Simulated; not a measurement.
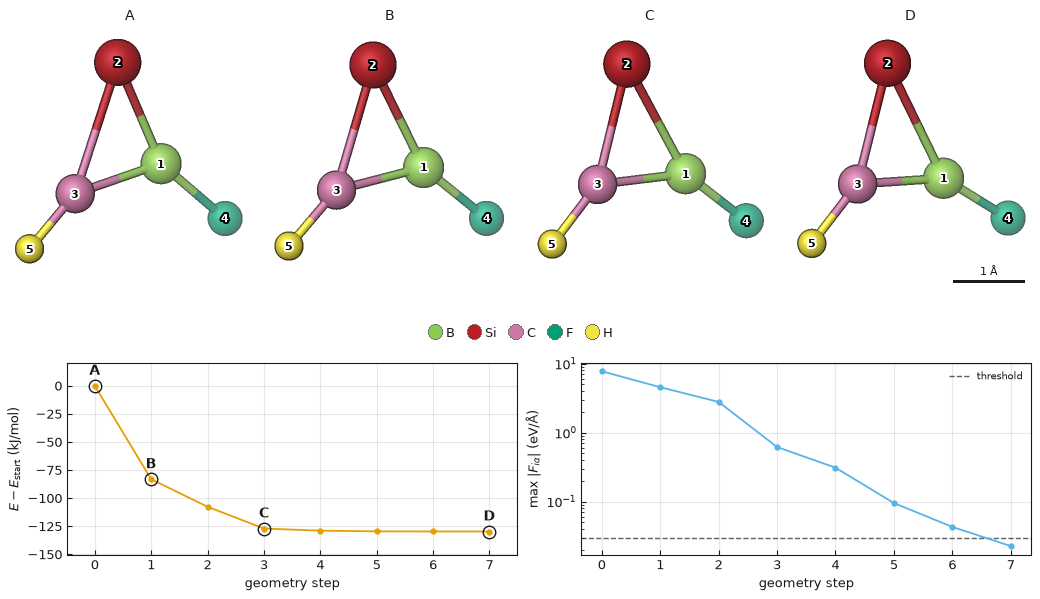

Frames of a relaxation of CHBFSi (multiplicity 2), marked on the history of the run. The picture is a ball-and-stick view, seen at a tilt.



All numbers below come from UKS PBE-D4/def2-SVP. Settings: force threshold 0.03 eV/Å; at most 250 steps.

**Describe the path.**

The atom that moves furthest after the best rigid fit is B1 (0.22 Å). By element the largest moves are B 0.22 Å, Si 0.18 Å, C 0.14 Å, H 0.08 Å, F 0.05 Å. Near-neighbour distances that change, for instance: B1–Si2 1.732 → 2.032 Å, Si2–C3 1.968 → 1.776 Å, B1–F4 1.440 → 1.318 Å, C3–H5 1.060 → 1.104 Å. Among the angles between lasting bonds that change: C3–B1–F4 129.7° → 150.8°, B1–C3–Si2 58.1° → 76.6°, Si2–B1–C3 74.7° → 58.3°. Over 7 geometry steps the energy falls by 129.6 kJ/mol. The largest force component goes from 7.8 to 0.023 eV/Å. From step 0 to 1: Si2 moves most (0.09 Å), energy −83.1 kJ/mol. From step 1 to 3: Si2 moves most (0.11 Å), energy −43.9 kJ/mol. From step 3 to 7: B1 moves most (0.07 Å), energy −2.64 kJ/mol.

```tsv
step	E − E(0), kJ/mol	largest force component, eV/Å
0	0.00	7.7738
1	-83.11	4.5685
2	-107.58	2.7894
3	-126.99	0.6180
4	-128.85	0.3098
5	-129.49	0.0949
6	-129.58	0.0428
7	-129.63	0.0225
```

Timing: the run behind this (5 atoms in its input) took 11 s of wall time on 2 threads of Intel Xeon at 2.6 GHz. The command was `dft run in.yaml --threads 2 --pin off --events-out ev --progress --plain --max-ram 4352MiB`. The host was shared with other jobs. The program was a development build.
